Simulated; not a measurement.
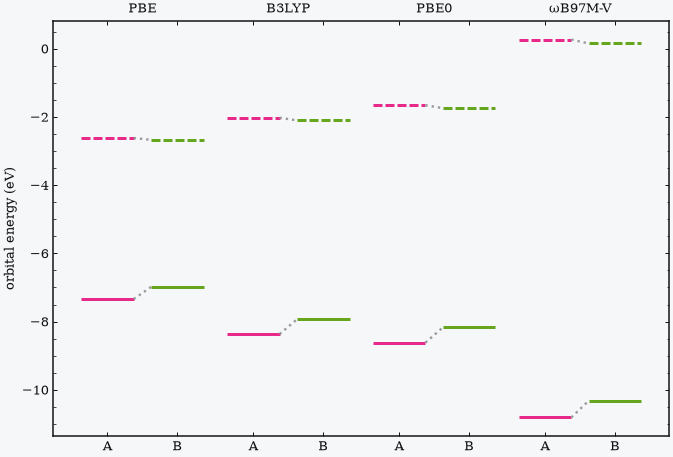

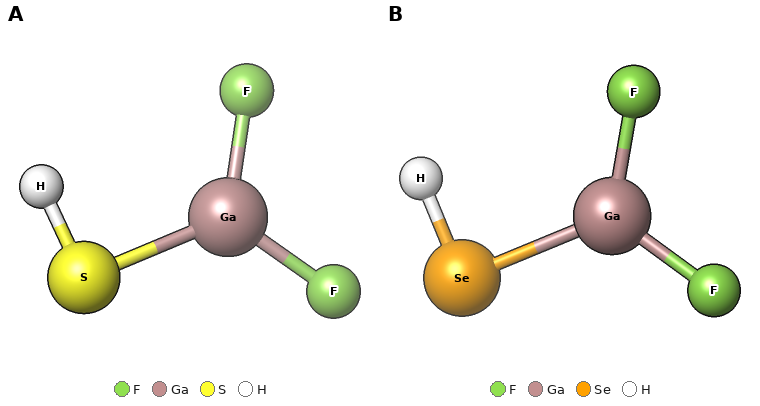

One change: A, GaHSF₂ (SMILES [F][Ga]([F])[SH]), becomes B, GaHSeF₂ (SMILES [F][Ga]([F])[SeH]). SH on Ga is replaced by SeH. HOMO (solid) and LUMO (dashed) computed in def2-TZVPP at PBE0-D4/def2-TZVP geometries, both minima by their frequencies, gas phase. Empty levels above zero depend strongly on the basis.

What does the change do to HOMO and LUMO?

PBE: the HOMO rises by 0.36 eV, the LUMO falls by 0.05 eV, and the separation goes from 4.72 to 4.31 eV. B3LYP: the HOMO rises by 0.43 eV, the LUMO falls by 0.08 eV, and the separation goes from 6.34 to 5.83 eV. PBE0: the HOMO rises by 0.45 eV, the LUMO falls by 0.09 eV, and the separation goes from 6.96 to 6.42 eV. ωB97M-V: the HOMO rises by 0.49 eV, the LUMO falls by 0.11 eV, and the separation goes from 11.08 to 10.47 eV.

Do the functionals agree on the effect?

They agree on the direction for both levels; the HOMO shift lies between 0.36 and 0.49 eV and the LUMO shift between −0.11 and −0.05 eV, while the separations themselves differ by up to 6.4 eV between functionals.
